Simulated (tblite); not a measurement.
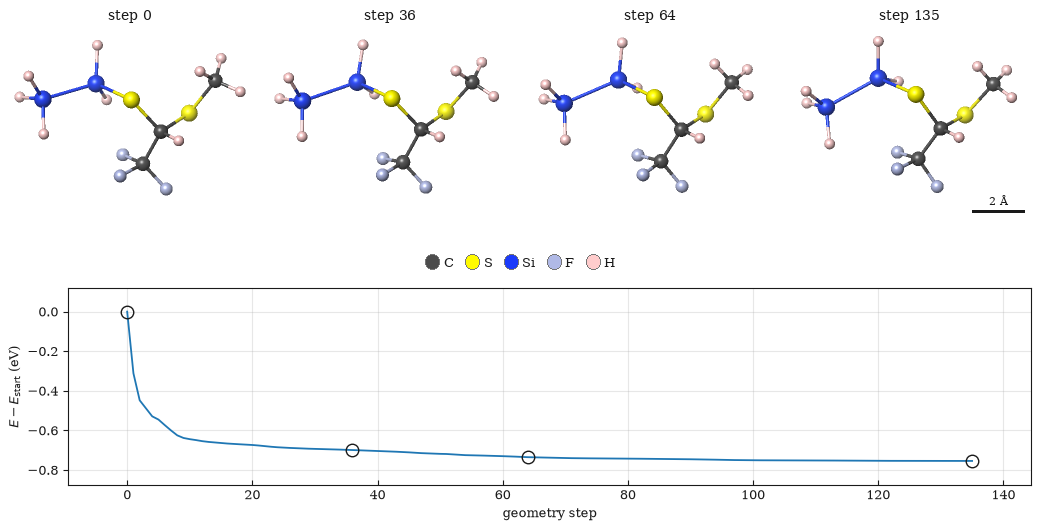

Frames of a relaxation of C3H9F3S2Si2, marked on the history of the run. A ball-and-stick model, seen face on.

All numbers below come from tblite, GFN2-xTB geometry optimisation, gas phase. 

> What happens along the run?

Over 135 geometry steps the energy falls by 0.754 eV. The largest move after the best rigid fit is that of an H atom, 0.88 Å. By element the largest moves are H 0.88 Å, F 0.41 Å, Si 0.37 Å, S 0.37 Å, C 0.30 Å. Some distances before and after: Si–Si 2.227 → 2.318 Å, S–Si 2.126 → 2.201 Å, C–F 1.389 → 1.343 Å, C–S 1.775 → 1.815 Å. Bond angles that change, for instance: S–Si–H 107.7° → 96.6°, C–S–C 106.8° → 97.7°, C–S–Si 112.7° → 104.4°. Groups turn about C–S by about 25°, S–Si by about 20°. From step 0 to 36: an H atom moves most (0.39 Å), energy −0.699 eV. From step 36 to 64: an H atom moves most (0.48 Å), energy −0.036 eV. From step 64 to 135: an F atom moves most (0.31 Å), energy −0.019 eV.

```tsv
step	E − E(0), eV
0	0.0000
1	-0.3115
2	-0.4477
3	-0.4878
4	-0.5286
5	-0.5449
6	-0.5727
7	-0.5996
8	-0.6245
9	-0.6377
10	-0.6438
17	-0.6679
23	-0.6821
30	-0.6930
36	-0.6986
43	-0.7072
49	-0.7168
56	-0.7261
63	-0.7334
69	-0.7383
76	-0.7410
82	-0.7426
89	-0.7448
96	-0.7487
102	-0.7505
109	-0.7512
115	-0.7522
122	-0.7532
128	-0.7536
135	-0.7537
```

Timing: the GFN2-xTB geometry optimisation behind this (19 atoms in its input) took 2.8 s of wall time on one thread of Arm Neoverse N1, with a peak memory of 0.18 GiB. The host was shared with other jobs.
